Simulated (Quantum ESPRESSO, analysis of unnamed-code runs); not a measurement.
# InP (F-43m):Be_In (−1), modes by finite differences (Quantum ESPRESSO), part 2 of 2

Aim: the highest vibrational modes at Be_In in InP (F-43m), charge −1, from forces under small displacements. Model: a cell of 64 host atoms with 1 In taken out and 1 Be put in.

Quantum ESPRESSO 7.5; Quantum ESPRESSO plane-wave DFT, PBE, GBRV 1.5 PBE potentials; relaxation and finite-displacement force constants of a defect supercell.

So far: The starting structure; Relaxation.

## 2. Relaxation (continued)

Level of this step: Quantum ESPRESSO plane-wave DFT, PBE, GBRV 1.5 PBE potentials; relaxation of all atoms of a defect supercell at fixed charge in a uniform background (Quantum ESPRESSO).

Step by step:

```
step  energy less that of the first step (eV)
   0                                   0.0000
   1                                  -0.2422
   2                                  -0.4603
   3                                  -0.7200
   4                                  -0.9854
   5                                  -1.1283
   6                                  -1.1629
   7                                  -1.1940
   8                                  -1.2297
   9                                  -1.2589
  10                                  -1.2644
  11                                  -1.2675
  12                                  -1.2707
  13                                  -1.2729
  14                                  -1.2733
  15                                  -1.2738
  16                                  -1.2742
  17                                  -1.2744
  18                                  -1.2745
```

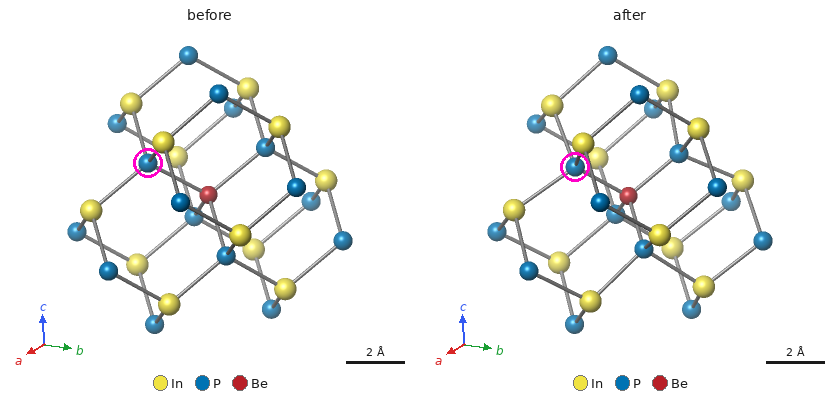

Before and after: the atoms that start within 5 Å of the centre. P46, which moves most, is ringed if it is among them.

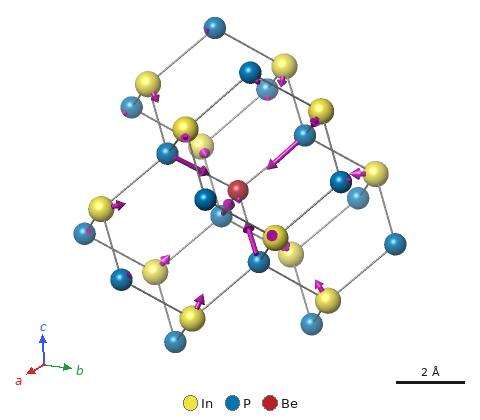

Displacements in the relaxation near the centre, exaggerated; the longest in the cell stands for 0.32 Å.

The atoms that moved most (Å):

```
atom      dx      dy      dz  length
 P46  -0.203  -0.182  -0.176   0.325
 P31   0.172  -0.192   0.179   0.314
 P53  -0.170   0.177   0.179   0.304
  P8   0.164   0.174  -0.166   0.291
In28   0.091   0.019   0.086   0.127
In51  -0.074   0.100  -0.019   0.126
In60  -0.086  -0.023   0.077   0.117
In19   0.077   0.087   0.002   0.116
```

First to last step the energy falls by 1.275 eV; the largest move, 0.32 Å, is that of P46.

## 3. Displaced atoms

Forces at +u and −u give one row of force constants by a central difference; the threshold is tighter, since small differences of forces are read.

5 atoms, the light atom and those nearest to it (P8, P31, P46, P53 and Be57) are moved by ±0.015 Å along x, y and z, one at a time: 30 runs. The first:

Contents of pw.in:

```
&CONTROL
  calculation = 'scf'
  prefix = 'pwscf'
  outdir = './tmp'
  pseudo_dir = './pseudo'
  tprnfor = .true.
  disk_io = 'low'
/
&SYSTEM
  ibrav = 0
  nat = 64
  ntyp = 3
  ecutwfc = 45
  ecutrho = 360
  nbnd = 292
  occupations = 'smearing'
  smearing = 'fd'
  degauss = 0.00073499
  tot_charge = -1
  nosym = .true.
/
&ELECTRONS
  conv_thr = 1d-09
  electron_maxstep = 100
  mixing_beta = 0.5
  startingpot = 'file'
  startingwfc = 'file'
/
ATOMIC_SPECIES
In   114.8180 in_pbe_v1.4.uspp.F.UPF
P     30.9738 p_pbe_v1.5.uspp.F.UPF
Be     9.0122 be_pbe_v1.4.uspp.F.UPF
CELL_PARAMETERS angstrom
  11.8742398762    0.0000000000    0.0000000000
   0.0000000000    0.0000000000  -11.8742398762
   0.0000000000   11.8742398762    0.0000000000
ATOMIC_POSITIONS crystal
In    -0.0000164355   -0.0000041611   -0.0002095079
In     0.0003171786    0.2505824903    0.2505761938
[... 5 atom lines left out ...]
P      0.3907346290    0.3897078842    0.3895832067
[... 22 atom lines left out ...]
P      0.3893951618    0.6105704078    0.6105099101
[... 12 atom lines left out ...]
In     0.7436707375    0.2565186256    0.5019549333
[... 1 atom line left out ...]
P      0.6102017898    0.3896541299    0.6104538770
[... 6 atom lines left out ...]
P      0.6103591187    0.6103630747    0.3895538418
[... 3 atom lines left out ...]
Be     0.4998222063    0.5000800069    0.5000435888
[... 6 atom lines left out ...]
P      0.8744147799    0.8748636322    0.8746756991
K_POINTS gamma
```

Launch:

```sh
$ OMP_NUM_THREADS=1 mpirun -n 4 pw.x -in pw.in > pw.out
```

The log of the run:

```text
[shortened: banners, details of potentials and solvers, and blank lines are left out]
[banner, memory and clock lines left out]
     gamma-point specific algorithms are used
     one sub-group per band group will be used
     bravais-lattice index     =            0
     lattice parameter (alat)  =      22.4391  a.u.
     unit-cell volume          =   11298.3248 (a.u.)^3
     number of atoms/cell      =           64
     number of atomic types    =            3
     number of electrons       =       568.00
     number of Kohn-Sham states=          292
     kinetic-energy cutoff     =      45.0000  Ry
     charge density cutoff     =     360.0000  Ry
     scf convergence threshold =      1.0E-09
     mixing beta               =       0.5000
     number of iterations used =            8  plain     mixing
     Exchange-correlation=  SLA  PW   PBX  PBC
                           (   1   4   3   4   0   0   0)
     crystal axes: (cart. coord. in units of alat)
[...]
The initial density is read from file :
     ./tmp/pwscf.save/charge-density
     Self-consistent Calculation
     iteration #  1     ecut=    45.00 Ry     beta= 0.50
     total energy              =   -4662.96544040 Ry
     estimated scf accuracy    <       0.00670057 Ry
     iteration #  2     ecut=    45.00 Ry     beta= 0.50
[...]
total energy              =   -4662.96782599 Ry
     estimated scf accuracy    <          2.6E-09 Ry
     iteration # 11     ecut=    45.00 Ry     beta= 0.50
[...]
k = 0.0000 0.0000 0.0000 ( 28778 PWs)   bands (ev):
   -93.2557  -7.9461  -7.9460  -7.9458  -7.9185  -7.9184  -7.9182  -7.9130
[...]
the Fermi energy is     6.6583 ev
!    total energy              =   -4662.96782599 Ry
     estimated scf accuracy    <          8.0E-10 Ry
[...]
convergence has been achieved in  11 iterations
     Forces acting on atoms (cartesian axes, Ry/au):
     atom    1 type  1   force =    -0.00000749    0.00014543    0.00004665
[...]
Total force =     0.006139     Total SCF correction =     0.000097
```

Force on Be57 when it is itself moved (eV/Å):

```
move       Fx       Fy       Fz
  −x   0.0843   0.0007  -0.0011
  +x  -0.0817   0.0003  -0.0010
  −y   0.0014   0.0836  -0.0011
  +y   0.0010  -0.0827  -0.0011
  −z   0.0012   0.0005   0.0820
  +z   0.0013   0.0004  -0.0842
```

## 4. The modes

The force constants among the moved atoms are symmetrised, corrected on the diagonal by the sum over all atoms, weighted by the masses and diagonalised.

Frequencies (cm⁻¹): 213, 213, 214, 267, 267, 268, 286, 286, 286, 286, 286, 288, 436, 436, 437.

The highest, neighbours within 1.3 cm⁻¹ together:

```
mode (cm⁻¹)  modes  mostly on  share
        436      3       Be57   0.84
        288      1  4 P atoms   1.00
        286      5  4 P atoms   1.00
        268      3  4 P atoms   1.00
```

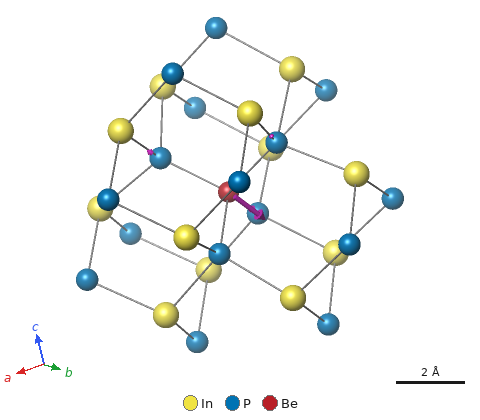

Displacements in the mode at 436 cm⁻¹; arrows are exaggerated.

## 5. Outcome

```
atoms displaced      : 5
highest modes        : 436 (3 modes), 288, 286 (5 modes), 268 (3 modes) cm⁻¹
highest mode lies on : Be57, share 0.84
```

The highest mode lies at 436 cm⁻¹, with a share of 0.84 on Be57. In the relaxed cell the nearest neighbours of Be57 are P8 at 2.27 Å, P46 at 2.27 Å and P53 at 2.27 Å. The host's spectrum isn't part of this session; modes inside it are discrete here only because the other atoms are held. Limits: harmonic modes at zero temperature, one cell at the zone centre, and PBE's own bond lengths, which move frequencies by a few per cent; hydrogen in a bridge or a short hydrogen bond is strongly anharmonic, and modes on the outer displaced atoms depend on the cut.

[Logs are printed without paths, hosts, clocks, repeated set-up lines and the standing remarks that a program may print on its own settings, such as how far it seeks lower states.]

[Hosts, paths, dates, database ids (printed as entryN), source tags and the programs' standing remarks are cut or masked in the printed files.]
